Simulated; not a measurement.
# Black phosphorene monolayer: how its atoms lie

Black phosphorene monolayer; a = 4.441 Å and b = 3.296 Å in the plane. Cell and atoms were relaxed with PBE with D3(BJ) dispersion.

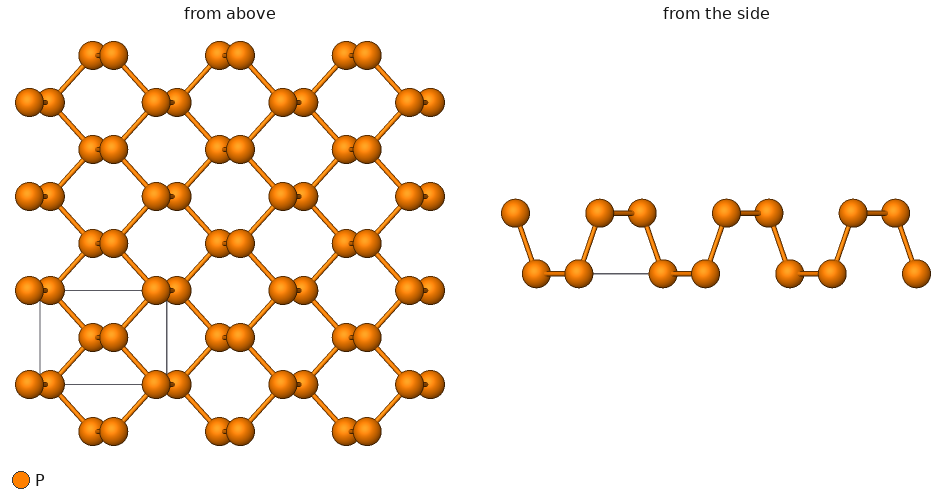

The atoms lie in two planes 2.12 Å apart, so the sheet is buckled. Each P has three P neighbours, 2.22–2.25 Å away.

The run (cell relaxation, PBE-D3(BJ), P, 4 atoms, k-mesh 8×10×1, cutoff 420 eV) took 64 s on 2 threads of Arm Neoverse V2, shared host.
